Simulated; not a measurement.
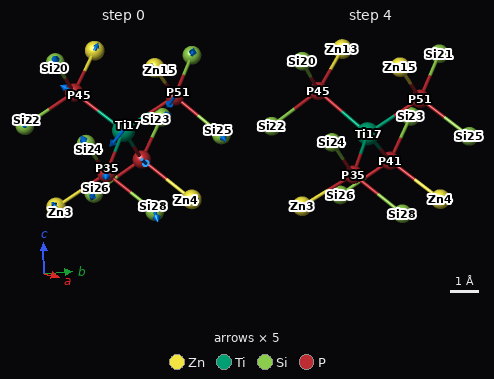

The structure of a defect cell of composition Zn$_{16}$TiSi$_{15}$P$_{32}$ before (left) and after (right) a relaxation, at one scale. The blue arrows give the displacements, 5 times their true length.

A ball-and-stick model of the atoms within 4.2 Å of the atom that moves most (axes of the cell of the calculation (origin shifted)), seen slightly off an axis.

The atoms of the start lie slightly off their symmetric places, so part of the fall in energy undoes that.

The calculation used DFT, PBEsol, PAW, plane waves. Set-up: plane-wave cutoff 420 eV; k-point mesh 1 × 1 × 1; mesh shifted by (0.25, 0.25, 0.25); collinear spin; atoms relaxed in a fixed cell; force threshold 0.03 eV/Å; at most 80 steps.

Q: Describe what moved and what it gained.

A: Over 4 geometry steps the energy falls by 0.927 eV per cell of the calculation. The largest force component goes from 1 to 0.021 eV/Å. Ti17 moves most: 0.17 Å roughly along [−1 −1 −2]. Largest moves by element: Ti 0.17 Å, P 0.14 Å, Si 0.11 Å, Zn 0.06 Å. The cell doesn't change. Among the contacts that change: Zn15–P51 2.279 → 2.426 Å, Ti17–P45 2.289 → 2.386 Å, Si21–P51 2.233 → 2.311 Å, Zn13–P45 2.351 → 2.397 Å. Bond angles that change, for instance: Zn3–P35–Ti17 104.8° → 97.0°, Ti17–P45–Si22 111.7° → 105.0°, Ti17–P41–Si26 109.0° → 102.9°. The program noted that the starting moments weren't kept. The run took 14 s on 1 × NVIDIA GB200 with 8 threads of Arm Neoverse-V2, peak memory 2 GiB.
